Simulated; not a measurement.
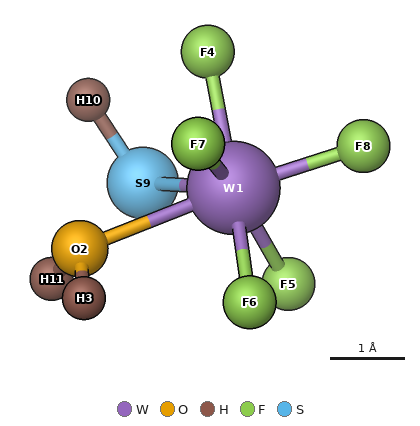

*The input geometry (ball-and-stick view, seen at a tilt; atoms are numbered from 1 in the order of the input). Sticks mark near contacts.*

# Molecular dynamics, with input and output: WH₃SOF₅ (part 1 of 5)

System: WH₃SOF₅.
Method: RKS PBE/def2-SVP.

It belongs to a series of runs on one base structure; here: dynamics from the highest image of the converged band. Figures and captions count atoms from 1; the log counts them from 0 in places.

### Input
```yaml
crystal:
  periodic: [false, false, false]
  atoms:
    - { symbol: W, position_ang: [0.250789, 0.164892, -0.022414] }
    - { symbol: O, position_ang: [0.321767, 0.00553, 2.244548] }
    - { symbol: H, position_ang: [-0.459698, -0.5045, 2.552065] }
    - { symbol: F, position_ang: [2.0706, -0.082883, -0.492719] }
    - { symbol: F, position_ang: [-0.916791, 1.642313, -0.297893] }
    - { symbol: F, position_ang: [-1.463244, -0.487478, 0.540646] }
    - { symbol: F, position_ang: [0.554888, -1.668798, 0.364948] }
    - { symbol: F, position_ang: [-0.029066, -0.08821, -1.836954] }
    - { symbol: S, position_ang: [1.3516, 2.20917, 0.816239] }
    - { symbol: H, position_ang: [2.59104, 1.686311, 1.051177] }
    - { symbol: H, position_ang: [0.323514, 0.893855, 2.666458] }
basis:
  gaussian: { orbitals: def2-SVP }
hamiltonian:
  xc: pbe
md:
  timestep: 0.5
  n_steps: 200
  ensemble: nve
  temperature: 100.0
  initial_velocities: maxwell_boltzmann
  seed: 11113
```

Hardware: 4 threads of Arm Neoverse V1, 24 GiB of memory available, shared host.

Launch command:
```bash
dft run input.yaml --threads 4 --pin off --max-ram 5120MiB --backend cpu --events-out ev --progress --plain --runs-dir out
```

### What the program printed
```
Engine: dft, aarch64-unknown-linux-gnu
Functional definition: PBE
  parameter kappa = 0.804
  parameter beta = 0.06672455060314922
  exchange = pbe_x(kappa = kappa, mu = beta*pi^2/3)
  correlation = pbe_c(beta = beta)
1569 factors; their error is unknown
mean field evaluation 1: about -28298.7952 eV, gradient 9.5e1 eV
mean field evaluation 2: about -28068.3641 eV, gradient 3.3e2 eV
mean field evaluation 4: about -28311.9590 eV, gradient 3.8e1 eV
mean field evaluation 8: about -28314.7741 eV, gradient 1.4e0 eV
mean field evaluation 16: about -28314.6830 eV, gradient 2.1e-2 eV
mean field -28314.68298527 eV, -1040.5454073272 hartree, gradient 6.4e-5 eV, S^2 0.000000; 0 other end points of the search recorded, 0 dependent functions left out
the calculation of the forces begins
reference -28314.68305624 eV, -1040.5454099352 hartree; 43, 43 occupied and 106, 106 virtual orbitals, 1569 factors
md step     0: t =     0.00 fs  T =   100.0 K  F+E_penalty+E_count = -28314.68298527 eV  E_kin = 0.116334 eV  conserved = -28314.56665127 eV  (34 SCF iters)
these checks for a lower state are left out or cut short: starts, cluster_reference, orbital_swaps, neighbouring_geometries, increment
1569 factors; their error is unknown
mean field -28314.68231271 eV, -1040.5453826109 hartree, gradient 1.9e-5 eV, S^2 0.000000; 0 other end points of the search recorded, 0 dependent functions left out
the calculation of the forces begins
reference -28314.68238368 eV, -1040.5453852193 hartree; 43, 43 occupied and 106, 106 virtual orbitals, 1569 factors
md step     1: t =     0.50 fs  T =    99.4 K  F+E_penalty+E_count = -28314.68231271 eV  E_kin = 0.115674 eV  conserved = -28314.56663850 eV  (34 SCF iters)
[... from here on the SCF iterations and repeated set-up lines of each step are left out, up to the last step ...]
md step     2: t =     1.00 fs  T =    97.9 K  F+E_penalty+E_count = -28314.68050113 eV  E_kin = 0.113896 eV  conserved = -28314.56660510 eV  (34 SCF iters)
md step     3: t =     1.50 fs  T =    95.8 K  F+E_penalty+E_count = -28314.67806795 eV  E_kin = 0.111503 eV  conserved = -28314.56656544 eV  (34 SCF iters)
md step     4: t =     2.00 fs  T =    93.8 K  F+E_penalty+E_count = -28314.67562643 eV  E_kin = 0.109089 eV  conserved = -28314.56653752 eV  (34 SCF iters)
md step     5: t =     2.50 fs  T =    92.0 K  F+E_penalty+E_count = -28314.67360743 eV  E_kin = 0.107073 eV  conserved = -28314.56653413 eV  (34 SCF iters)
md step     6: t =     3.00 fs  T =    90.7 K  F+E_penalty+E_count = -28314.67206422 eV  E_kin = 0.105508 eV  conserved = -28314.56655579 eV  (34 SCF iters)
md step     7: t =     3.50 fs  T =    89.5 K  F+E_penalty+E_count = -28314.67066582 eV  E_kin = 0.104075 eV  conserved = -28314.56659033 eV  (34 SCF iters)
md step     8: t =     4.00 fs  T =    87.9 K  F+E_penalty+E_count = -28314.66888232 eV  E_kin = 0.102263 eV  conserved = -28314.56661975 eV  (34 SCF iters)
md step     9: t =     4.50 fs  T =    85.6 K  F+E_penalty+E_count = -28314.66626041 eV  E_kin = 0.099631 eV  conserved = -28314.56662966 eV  (34 SCF iters)
md step    10: t =     5.00 fs  T =    82.5 K  F+E_penalty+E_count = -28314.66264743 eV  E_kin = 0.096032 eV  conserved = -28314.56661538 eV  (35 SCF iters)
md step    11: t =     5.50 fs  T =    78.8 K  F+E_penalty+E_count = -28314.65826503 eV  E_kin = 0.091682 eV  conserved = -28314.56658334 eV  (34 SCF iters)
md step    12: t =     6.00 fs  T =    74.8 K  F+E_penalty+E_count = -28314.65361388 eV  E_kin = 0.087067 eV  conserved = -28314.56654660 eV  (34 SCF iters)
md step    13: t =     6.50 fs  T =    71.1 K  F+E_penalty+E_count = -28314.64926899 eV  E_kin = 0.082749 eV  conserved = -28314.56651956 eV  (33 SCF iters)
md step    14: t =     7.00 fs  T =    68.0 K  F+E_penalty+E_count = -28314.64565509 eV  E_kin = 0.079143 eV  conserved = -28314.56651223 eV  (34 SCF iters)
md step    15: t =     7.50 fs  T =    65.6 K  F+E_penalty+E_count = -28314.64288822 eV  E_kin = 0.076361 eV  conserved = -28314.56652697 eV  (35 SCF iters)
md step    16: t =     8.00 fs  T =    63.8 K  F+E_penalty+E_count = -28314.64073764 eV  E_kin = 0.074180 eV  conserved = -28314.56655784 eV  (34 SCF iters)
md step    17: t =     8.50 fs  T =    62.0 K  F+E_penalty+E_count = -28314.63872021 eV  E_kin = 0.072128 eV  conserved = -28314.56659225 eV  (33 SCF iters)
md step    18: t =     9.00 fs  T =    59.9 K  F+E_penalty+E_count = -28314.63629804 eV  E_kin = 0.069682 eV  conserved = -28314.56661565 eV  (34 SCF iters)
md step    19: t =     9.50 fs  T =    57.2 K  F+E_penalty+E_count = -28314.63310834 eV  E_kin = 0.066492 eV  conserved = -28314.56661674 eV  (36 SCF iters)
md step    20: t =    10.00 fs  T =    53.8 K  F+E_penalty+E_count = -28314.62913521 eV  E_kin = 0.062541 eV  conserved = -28314.56659374 eV  (34 SCF iters)
md step    21: t =    10.50 fs  T =    50.0 K  F+E_penalty+E_count = -28314.62473701 eV  E_kin = 0.058181 eV  conserved = -28314.56655581 eV  (34 SCF iters)
md step    22: t =    11.00 fs  T =    46.4 K  F+E_penalty+E_count = -28314.62050100 eV  E_kin = 0.053981 eV  conserved = -28314.56652014 eV  (34 SCF iters)
md step    23: t =    11.50 fs  T =    43.4 K  F+E_penalty+E_count = -28314.61697772 eV  E_kin = 0.050474 eV  conserved = -28314.56650357 eV  (34 SCF iters)
md step    24: t =    12.00 fs  T =    41.2 K  F+E_penalty+E_count = -28314.61442293 eV  E_kin = 0.047909 eV  conserved = -28314.56651358 eV  (34 SCF iters)
md step    25: t =    12.50 fs  T =    39.7 K  F+E_penalty+E_count = -28314.61268314 eV  E_kin = 0.046139 eV  conserved = -28314.56654419 eV  (34 SCF iters)
md step    26: t =    13.00 fs  T =    38.4 K  F+E_penalty+E_count = -28314.61128710 eV  E_kin = 0.044707 eV  conserved = -28314.56657987 eV  (35 SCF iters)
md step    27: t =    13.50 fs  T =    37.0 K  F+E_penalty+E_count = -28314.60968897 eV  E_kin = 0.043087 eV  conserved = -28314.56660234 eV  (35 SCF iters)
md step    28: t =    14.00 fs  T =    35.2 K  F+E_penalty+E_count = -28314.60753888 eV  E_kin = 0.040937 eV  conserved = -28314.56660173 eV  (34 SCF iters)
md step    29: t =    14.50 fs  T =    32.9 K  F+E_penalty+E_count = -28314.60484208 eV  E_kin = 0.038263 eV  conserved = -28314.56657888 eV  (34 SCF iters)
md step    30: t =    15.00 fs  T =    30.4 K  F+E_penalty+E_count = -28314.60195093 eV  E_kin = 0.035407 eV  conserved = -28314.56654387 eV  (34 SCF iters)
md step    31: t =    15.50 fs  T =    28.3 K  F+E_penalty+E_count = -28314.59941018 eV  E_kin = 0.032899 eV  conserved = -28314.56651099 eV  (34 SCF iters)
md step    32: t =    16.00 fs  T =    26.9 K  F+E_penalty+E_count = -28314.59773356 eV  E_kin = 0.031241 eV  conserved = -28314.56649301 eV  (34 SCF iters)
md step    33: t =    16.50 fs  T =    26.4 K  F+E_penalty+E_count = -28314.59720238 eV  E_kin = 0.030706 eV  conserved = -28314.56649678 eV  (34 SCF iters)
md step    34: t =    17.00 fs  T =    26.9 K  F+E_penalty+E_count = -28314.59775744 eV  E_kin = 0.031236 eV  conserved = -28314.56652101 eV  (34 SCF iters)
md step    35: t =    17.50 fs  T =    27.9 K  F+E_penalty+E_count = -28314.59901926 eV  E_kin = 0.032463 eV  conserved = -28314.56655674 eV  (34 SCF iters)
md step    36: t =    18.00 fs  T =    29.1 K  F+E_penalty+E_count = -28314.60043013 eV  E_kin = 0.033840 eV  conserved = -28314.56659015 eV  (34 SCF iters)
md step    37: t =    18.50 fs  T =    30.0 K  F+E_penalty+E_count = -28314.60147151 eV  E_kin = 0.034864 eV  conserved = -28314.56660756 eV  (34 SCF iters)
md step    38: t =    19.00 fs  T =    30.3 K  F+E_penalty+E_count = -28314.60187661 eV  E_kin = 0.035275 eV  conserved = -28314.56660131 eV  (33 SCF iters)
md step    39: t =    19.50 fs  T =    30.2 K  F+E_penalty+E_count = -28314.60174662 eV  E_kin = 0.035172 eV  conserved = -28314.56657413 eV  (34 SCF iters)
md step    40: t =    20.00 fs  T =    30.1 K  F+E_penalty+E_count = -28314.60150472 eV  E_kin = 0.034966 eV  conserved = -28314.56653868 eV  (34 SCF iters)
md step    41: t =    20.50 fs  T =    30.2 K  F+E_penalty+E_count = -28314.60169297 eV  E_kin = 0.035179 eV  conserved = -28314.56651388 eV  (36 SCF iters)
md step    42: t =    21.00 fs  T =    31.1 K  F+E_penalty+E_count = -28314.60269281 eV  E_kin = 0.036180 eV  conserved = -28314.56651279 eV  (34 SCF iters)
md step    43: t =    21.50 fs  T =    32.6 K  F+E_penalty+E_count = -28314.60451864 eV  E_kin = 0.037981 eV  conserved = -28314.56653742 eV  (34 SCF iters)
md step    44: t =    22.00 fs  T =    34.6 K  F+E_penalty+E_count = -28314.60678926 eV  E_kin = 0.040213 eV  conserved = -28314.56657652 eV  (34 SCF iters)
md step    45: t =    22.50 fs  T =    36.3 K  F+E_penalty+E_count = -28314.60889870 eV  E_kin = 0.042287 eV  conserved = -28314.56661212 eV  (34 SCF iters)
md step    46: t =    23.00 fs  T =    37.5 K  F+E_penalty+E_count = -28314.61029241 eV  E_kin = 0.043664 eV  conserved = -28314.56662869 eV  (34 SCF iters)
md step    47: t =    23.50 fs  T =    37.9 K  F+E_penalty+E_count = -28314.61070846 eV  E_kin = 0.044088 eV  conserved = -28314.56662014 eV  (34 SCF iters)
md step    48: t =    24.00 fs  T =    37.5 K  F+E_penalty+E_count = -28314.61027473 eV  E_kin = 0.043683 eV  conserved = -28314.56659145 eV  (34 SCF iters)
md step    49: t =    24.50 fs  T =    36.9 K  F+E_penalty+E_count = -28314.60943451 eV  E_kin = 0.042879 eV  conserved = -28314.56655532 eV  (34 SCF iters)
md step    50: t =    25.00 fs  T =    36.3 K  F+E_penalty+E_count = -28314.60875022 eV  E_kin = 0.042224 eV  conserved = -28314.56652647 eV  (34 SCF iters)
md step    51: t =    25.50 fs  T =    36.2 K  F+E_penalty+E_count = -28314.60867405 eV  E_kin = 0.042158 eV  conserved = -28314.56651568 eV  (34 SCF iters)
md step    52: t =    26.00 fs  T =    36.8 K  F+E_penalty+E_count = -28314.60937511 eV  E_kin = 0.042848 eV  conserved = -28314.56652676 eV  (34 SCF iters)
md step    53: t =    26.50 fs  T =    37.9 K  F+E_penalty+E_count = -28314.61068049 eV  E_kin = 0.044126 eV  conserved = -28314.56655497 eV  (34 SCF iters)
md step    54: t =    27.00 fs  T =    39.2 K  F+E_penalty+E_count = -28314.61215070 eV  E_kin = 0.045562 eV  conserved = -28314.56658861 eV  (34 SCF iters)
md step    55: t =    27.50 fs  T =    40.1 K  F+E_penalty+E_count = -28314.61326424 eV  E_kin = 0.046651 eV  conserved = -28314.56661315 eV  (34 SCF iters)
md step    56: t =    28.00 fs  T =    40.4 K  F+E_penalty+E_count = -28314.61364581 eV  E_kin = 0.047029 eV  conserved = -28314.56661679 eV  (34 SCF iters)
md step    57: t =    28.50 fs  T =    40.1 K  F+E_penalty+E_count = -28314.61324708 eV  E_kin = 0.046651 eV  conserved = -28314.56659633 eV  (34 SCF iters)
md step    58: t =    29.00 fs  T =    39.4 K  F+E_penalty+E_count = -28314.61239204 eV  E_kin = 0.045832 eV  conserved = -28314.56655995 eV  (34 SCF iters)
md step    59: t =    29.50 fs  T =    38.8 K  F+E_penalty+E_count = -28314.61164780 eV  E_kin = 0.045123 eV  conserved = -28314.56652444 eV  (34 SCF iters)
md step    60: t =    30.00 fs  T =    38.7 K  F+E_penalty+E_count = -28314.61156487 eV  E_kin = 0.045058 eV  conserved = -28314.56650721 eV  (34 SCF iters)
md step    61: t =    30.50 fs  T =    39.4 K  F+E_penalty+E_count = -28314.61240949 eV  E_kin = 0.045892 eV  conserved = -28314.56651713 eV  (34 SCF iters)
md step    62: t =    31.00 fs  T =    40.8 K  F+E_penalty+E_count = -28314.61402784 eV  E_kin = 0.047478 eV  conserved = -28314.56654965 eV  (34 SCF iters)
md step    63: t =    31.50 fs  T =    42.4 K  F+E_penalty+E_count = -28314.61591655 eV  E_kin = 0.049328 eV  conserved = -28314.56658894 eV  (36 SCF iters)
md step    64: t =    32.00 fs  T =    43.7 K  F+E_penalty+E_count = -28314.61746249 eV  E_kin = 0.050845 eV  conserved = -28314.56661709 eV  (34 SCF iters)
md step    65: t =    32.50 fs  T =    44.4 K  F+E_penalty+E_count = -28314.61822235 eV  E_kin = 0.051600 eV  conserved = -28314.56662218 eV  (34 SCF iters)
md step    66: t =    33.00 fs  T =    44.3 K  F+E_penalty+E_count = -28314.61810886 eV  E_kin = 0.051506 eV  conserved = -28314.56660334 eV  (34 SCF iters)
md step    67: t =    33.50 fs  T =    43.7 K  F+E_penalty+E_count = -28314.61740825 eV  E_kin = 0.050839 eV  conserved = -28314.56656962 eV  (34 SCF iters)
md step    68: t =    34.00 fs  T =    43.1 K  F+E_penalty+E_count = -28314.61664187 eV  E_kin = 0.050107 eV  conserved = -28314.56653519 eV  (34 SCF iters)
md step    69: t =    34.50 fs  T =    42.8 K  F+E_penalty+E_count = -28314.61634562 eV  E_kin = 0.049832 eV  conserved = -28314.56651341 eV  (34 SCF iters)
md step    70: t =    35.00 fs  T =    43.3 K  F+E_penalty+E_count = -28314.61685975 eV  E_kin = 0.050348 eV  conserved = -28314.56651214 eV  (34 SCF iters)
md step    71: t =    35.50 fs  T =    44.4 K  F+E_penalty+E_count = -28314.61820430 eV  E_kin = 0.051673 eV  conserved = -28314.56653127 eV  (34 SCF iters)
md step    72: t =    36.00 fs  T =    46.0 K  F+E_penalty+E_count = -28314.62008085 eV  E_kin = 0.053518 eV  conserved = -28314.56656281 eV  (35 SCF iters)
md step    73: t =    36.50 fs  T =    47.6 K  F+E_penalty+E_count = -28314.62199864 eV  E_kin = 0.055405 eV  conserved = -28314.56659351 eV  (35 SCF iters)
md step    74: t =    37.00 fs  T =    48.9 K  F+E_penalty+E_count = -28314.62348368 eV  E_kin = 0.056873 eV  conserved = -28314.56661026 eV  (35 SCF iters)
md step    75: t =    37.50 fs  T =    49.6 K  F+E_penalty+E_count = -28314.62429045 eV  E_kin = 0.057687 eV  conserved = -28314.56660331 eV  (35 SCF iters)
md step    76: t =    38.00 fs  T =    49.8 K  F+E_penalty+E_count = -28314.62453524 eV  E_kin = 0.057961 eV  conserved = -28314.56657459 eV  (35 SCF iters)
md step    77: t =    38.50 fs  T =    50.0 K  F+E_penalty+E_count = -28314.62466899 eV  E_kin = 0.058133 eV  conserved = -28314.56653611 eV  (35 SCF iters)
md step    78: t =    39.00 fs  T =    50.5 K  F+E_penalty+E_count = -28314.62529055 eV  E_kin = 0.058785 eV  conserved = -28314.56650560 eV  (34 SCF iters)
md step    79: t =    39.50 fs  T =    51.9 K  F+E_penalty+E_count = -28314.62687233 eV  E_kin = 0.060374 eV  conserved = -28314.56649799 eV  (34 SCF iters)
md step    80: t =    40.00 fs  T =    54.2 K  F+E_penalty+E_count = -28314.62953159 eV  E_kin = 0.063014 eV  conserved = -28314.56651737 eV  (33 SCF iters)
md step    81: t =    40.50 fs  T =    57.1 K  F+E_penalty+E_count = -28314.63296752 eV  E_kin = 0.066413 eV  conserved = -28314.56655487 eV  (34 SCF iters)
md step    82: t =    41.00 fs  T =    60.2 K  F+E_penalty+E_count = -28314.63659785 eV  E_kin = 0.070005 eV  conserved = -28314.56659331 eV  (34 SCF iters)
md step    83: t =    41.50 fs  T =    62.9 K  F+E_penalty+E_count = -28314.63982226 eV  E_kin = 0.073206 eV  conserved = -28314.56661638 eV  (34 SCF iters)
md step    84: t =    42.00 fs  T =    65.0 K  F+E_penalty+E_count = -28314.64227703 eV  E_kin = 0.075661 eV  conserved = -28314.56661577 eV  (34 SCF iters)
md step    85: t =    42.50 fs  T =    66.5 K  F+E_penalty+E_count = -28314.64396535 eV  E_kin = 0.077372 eV  conserved = -28314.56659362 eV  (35 SCF iters)
md step    86: t =    43.00 fs  T =    67.6 K  F+E_penalty+E_count = -28314.64522148 eV  E_kin = 0.078660 eV  conserved = -28314.56656193 eV  (33 SCF iters)
md step    87: t =    43.50 fs  T =    68.8 K  F+E_penalty+E_count = -28314.64653741 eV  E_kin = 0.080003 eV  conserved = -28314.56653441 eV  (34 SCF iters)
md step    88: t =    44.00 fs  T =    70.3 K  F+E_penalty+E_count = -28314.64834272 eV  E_kin = 0.081820 eV  conserved = -28314.56652275 eV  (34 SCF iters)
md step    89: t =    44.50 fs  T =    72.5 K  F+E_penalty+E_count = -28314.65081902 eV  E_kin = 0.084287 eV  conserved = -28314.56653227 eV  (34 SCF iters)
md step    90: t =    45.00 fs  T =    75.0 K  F+E_penalty+E_count = -28314.65381640 eV  E_kin = 0.087256 eV  conserved = -28314.56656003 eV  (34 SCF iters)
md step    91: t =    45.50 fs  T =    77.6 K  F+E_penalty+E_count = -28314.65690006 eV  E_kin = 0.090304 eV  conserved = -28314.56659572 eV  (34 SCF iters)
md step    92: t =    46.00 fs  T =    79.8 K  F+E_penalty+E_count = -28314.65951281 eV  E_kin = 0.092888 eV  conserved = -28314.56662514 eV  (34 SCF iters)
md step    93: t =    46.50 fs  T =    81.3 K  F+E_penalty+E_count = -28314.66119873 eV  E_kin = 0.094563 eV  conserved = -28314.56663528 eV  (34 SCF iters)
md step    94: t =    47.00 fs  T =    81.8 K  F+E_penalty+E_count = -28314.66180336 eV  E_kin = 0.095183 eV  conserved = -28314.56662061 eV  (34 SCF iters)
md step    95: t =    47.50 fs  T =    81.6 K  F+E_penalty+E_count = -28314.66155840 eV  E_kin = 0.094972 eV  conserved = -28314.56658628 eV  (34 SCF iters)
md step    96: t =    48.00 fs  T =    81.2 K  F+E_penalty+E_count = -28314.66099738 eV  E_kin = 0.094450 eV  conserved = -28314.56654742 eV  (35 SCF iters)
md step    97: t =    48.50 fs  T =    81.0 K  F+E_penalty+E_count = -28314.66072137 eV  E_kin = 0.094199 eV  conserved = -28314.56652225 eV  (34 SCF iters)
md step    98: t =    49.00 fs  T =    81.3 K  F+E_penalty+E_count = -28314.66111904 eV  E_kin = 0.094596 eV  conserved = -28314.56652278 eV  (34 SCF iters)
md step    99: t =    49.50 fs  T =    82.2 K  F+E_penalty+E_count = -28314.66218289 eV  E_kin = 0.095635 eV  conserved = -28314.56654831 eV  (34 SCF iters)
md step   100: t =    50.00 fs  T =    83.3 K  F+E_penalty+E_count = -28314.66352003 eV  E_kin = 0.096934 eV  conserved = -28314.56658584 eV  (34 SCF iters)
md step   101: t =    50.50 fs  T =    84.2 K  F+E_penalty+E_count = -28314.66455084 eV  E_kin = 0.097934 eV  conserved = -28314.56661717 eV  (34 SCF iters)
md step   102: t =    51.00 fs  T =    84.4 K  F+E_penalty+E_count = -28314.66478789 eV  E_kin = 0.098160 eV  conserved = -28314.56662832 eV  (34 SCF iters)
md step   103: t =    51.50 fs  T =    83.8 K  F+E_penalty+E_count = -28314.66405421 eV  E_kin = 0.097438 eV  conserved = -28314.56661573 eV  (34 SCF iters)
md step   104: t =    52.00 fs  T =    82.5 K  F+E_penalty+E_count = -28314.66254498 eV  E_kin = 0.095959 eV  conserved = -28314.56658593 eV  (34 SCF iters)
md step   105: t =    52.50 fs  T =    81.0 K  F+E_penalty+E_count = -28314.66072487 eV  E_kin = 0.094173 eV  conserved = -28314.56655224 eV  (34 SCF iters)
md step   106: t =    53.00 fs  T =    79.6 K  F+E_penalty+E_count = -28314.65911974 eV  E_kin = 0.092591 eV  conserved = -28314.56652853 eV  (35 SCF iters)
md step   107: t =    53.50 fs  T =    78.7 K  F+E_penalty+E_count = -28314.65809695 eV  E_kin = 0.091572 eV  conserved = -28314.56652480 eV  (34 SCF iters)
md step   108: t =    54.00 fs  T =    78.4 K  F+E_penalty+E_count = -28314.65771450 eV  E_kin = 0.091172 eV  conserved = -28314.56654235 eV  (34 SCF iters)
md step   109: t =    54.50 fs  T =    78.3 K  F+E_penalty+E_count = -28314.65769562 eV  E_kin = 0.091121 eV  conserved = -28314.56657477 eV  (34 SCF iters)
md step   110: t =    55.00 fs  T =    78.2 K  F+E_penalty+E_count = -28314.65753221 eV  E_kin = 0.090923 eV  conserved = -28314.56660923 eV  (34 SCF iters)
md step   111: t =    55.50 fs  T =    77.4 K  F+E_penalty+E_count = -28314.65668662 eV  E_kin = 0.090055 eV  conserved = -28314.56663120 eV  (34 SCF iters)
md step   112: t =    56.00 fs  T =    75.8 K  F+E_penalty+E_count = -28314.65481832 eV  E_kin = 0.088188 eV  conserved = -28314.56663029 eV  (34 SCF iters)
md step   113: t =    56.50 fs  T =    73.4 K  F+E_penalty+E_count = -28314.65194414 eV  E_kin = 0.085339 eV  conserved = -28314.56660530 eV  (34 SCF iters)
```

The PBE/def2-SVP dynamics run behind this (11 atoms in its input) needed 8.4 min of wall time on 4 threads of Arm Neoverse V1. The machine was shared, so the time is rough. The program was a development build.
